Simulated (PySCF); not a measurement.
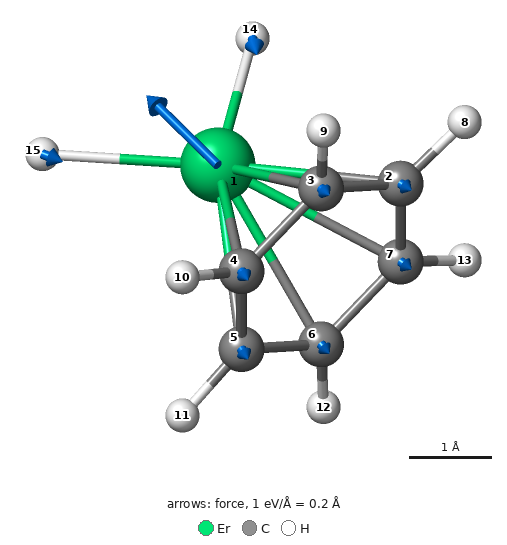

Starting geometry of C$_{6}$H$_{8}$Er (charge +1) with the computed forces as blue arrows. A ball-and-stick model, seen from a free direction.

Computed with PySCF, RKS B3LYP, Er lcecp-1-SVP with ECP57, C def2-SVP, H def2-SVP; non-relativistic Hamiltonian with scalar-relativistic core potentials; density fitting.

Input file:
```
mol = gto.M(atom='''
Er     0.00000     0.00000    -0.66068
C      1.22110     0.70500     1.45502
C      0.00000     1.41000     1.45502
C     -1.22110     0.70500     1.45502
C     -1.22110    -0.70500     1.45502
C      0.00000    -1.41000     1.45502
C      1.22110    -0.70500     1.45502
H      2.16510     1.25000     1.50502
H      0.00000     2.50000     1.50502
H     -2.16510     1.25000     1.50502
H     -2.16510    -1.25000     1.50502
H      0.00000    -2.50000     1.50502
H      2.16510    -1.25000     1.50502
H      1.61260     0.00000    -2.10148
H     -1.61260     0.00000    -2.10148''',
    basis={'Er': 'lcecp-1-SVP', 'C': 'def2-SVP', 'H': 'def2-SVP'},
    ecp={'Er': 'lcecp-1-SVP'},
    charge=1, spin=0)
mf = dft.RKS(mol, xc='B3LYP')
mf.grids.atom_grid = (50, 194)  # f atoms: at least (60, 302), unpruned
mf = mf.density_fit()  # Er AutoAux, C def2-universal-JKFIT, H def2-universal-JKFIT
mf.conv_tol = 1e-08; mf.max_cycle = 55
mf.kernel(dm0)
# quasi-Newton relaxation in Cartesian coordinates to a largest gradient under 0.00045 Eh/bohr, steps kept in the point group
```

Launched with:
```bash
OMP_NUM_THREADS=4 python run.py
```

**Is this structure relaxed? If not, where do the atoms go?**

It isn't relaxed: the largest force vector, on Er1, is 7.32 eV/Å. The atoms end up moving mostly along the starting forces (cosine between the two patterns 0.93). Er1 moves most after the best rigid fit: 0.43 Å. Largest moves by element: Er 0.43 Å, C 0.06 Å, H 0.04 Å. Some distances before and after: Er1–C2 2.542 → 2.955 Å, Er1–H14 2.162 → 1.941 Å. Among the angles between lasting bonds that change: Er1–C4–H10 126.3° → 119.2°, Er1–C3–H9 126.3° → 119.7°, Er1–C4–C3 73.9° → 76.0°. After 10 geometry steps the energy has fallen by 1.465 eV. Largest force component: 7.3 eV/Å at the start, 0.0052 eV/Å at the end.

Timing: the PySCF run behind this (15 atoms in its input) took 70 s on 4 threads of Arm Neoverse V1. The host was shared, so the time is rough.
